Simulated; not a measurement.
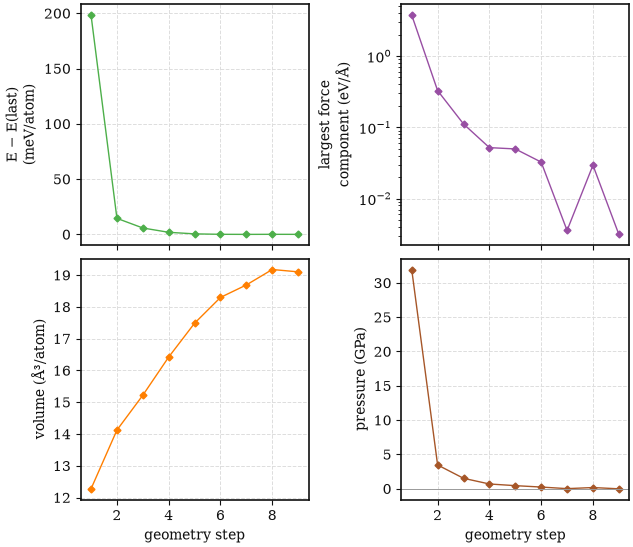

History of a geometry optimisation. Atoms and cell relax. A closing SCF on a freshly chosen basis isn't drawn.

```
crystal:
  lattice:
    - [2.385691, 4.132137, 0.0]
    - [-2.385691, 4.132137, 0.0]
    - [-2.385691, 1.377376, 4.35757]
  atoms:
    - { symbol: W, position: [0.0, 0.0, 0.0] }
    - { symbol: F, position: [0.375, 0.84, 0.24] }
    - { symbol: F, position: [0.785, 0.135, 0.24] }
    - { symbol: F, position: [0.08, 0.545, 0.24] }
    - { symbol: F, position: [0.625, 0.16, 0.76] }
    - { symbol: F, position: [0.215, 0.865, 0.76] }
    - { symbol: F, position: [0.92, 0.455, 0.76] }
  symmetry: { tolerance: 0.0003 }
kpoints:
  mp_grid: { grid: [5, 5, 5], shift: [0, 0, 0] }
magnetization:
  spin_polarized: false
scf:
  occupations: { method: fermi_dirac }
hamiltonian:
  pseudopotentials: { kind: paw }
  xc: pbesol
  hubbard: { sites: [{ species: W, l: d, u_eff: 5.0 }], double_counting: fll }
basis:
  ecutwfc: "800 eV"
output:
  forces: true
  stress: true
  eigenvalues: true
relax:
  max_steps: 40
  cell: {}
```

Command:
```bash
dft run input.yaml --threads 1 --pin off --max-ram 2560MiB --backend cpu --events-out ev --progress --plain --runs-dir out
```

> How did it end, and what did it gain?

The optimisation met its thresholds at geometry 9, counting the start as the first. The energy fell by about 200 meV/atom from the first step to the last. The largest force component goes from about 3.7 eV/Å at the start to 3 × 10⁻³ eV/Å at the end.

> What happens to the cell?

The volume grows from 12.3 to 19.1 Å³ per atom (+56 %), as the pressure goes from 32 GPa to about 0 GPa. The start was compressed.

> By which step was nine tenths of the energy gained?

By step 2 of 9.

The run behind this (7 atoms in its input) took 80 s of wall time on one thread of Intel Xeon 6975P-C (Granite Rapids). The host was shared, so the time is rough. The program was a development build.
